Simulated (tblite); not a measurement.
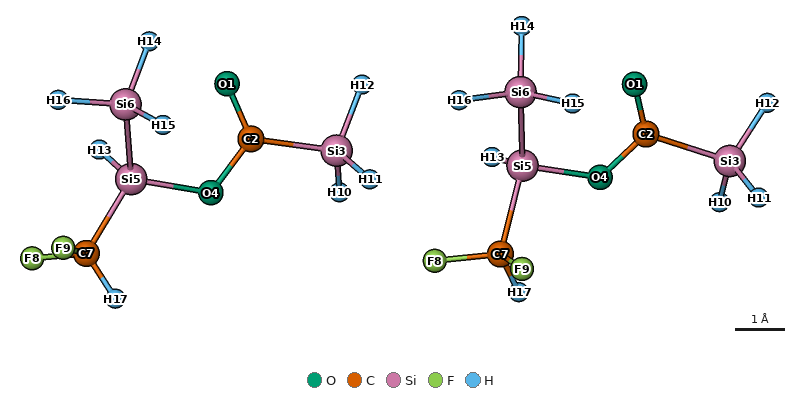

Two geometries of C$_{2}$H$_{8}$F$_{2}$O$_{2}$Si$_{3}$, drawn at one scale. One is the start of a relaxation, the other its converged end. A ball-and-stick model, seen at a tilt.

All numbers below come from tblite 0.8.0, GFN2-xTB geometry optimisation, gas phase. 

Which geometry has the lower energy?

The right one is the relaxed one. F9 moves most after the best rigid fit: 1.30 Å. By element the largest moves are F 1.30 Å, H 0.81 Å, O 0.73 Å, Si 0.39 Å, C 0.33 Å. Some distances before and after: O1–Si6 3.046 → 2.726 Å, Si5–C7 1.838 → 1.938 Å, C2–O4 1.401 → 1.326 Å, C2–Si3 1.852 → 1.917 Å. Among the angles between lasting bonds that change: Si6–Si5–H13 105.5° → 126.0°, O4–Si5–C7 113.8° → 98.8°, Si3–C2–O4 120.1° → 112.9°. Among other motions, groups turn about O4–Si5 by about 30°, C2–Si3 by about 25°. Over 153 geometry steps the energy falls by 16.9 kcal/mol.

The GFN2-xTB geometry optimisation behind this (17 atoms in its input) took 1.3 s on one thread of Arm Neoverse V2, with a peak memory of 0.18 GiB. The host was shared with other jobs, which can slow a run.
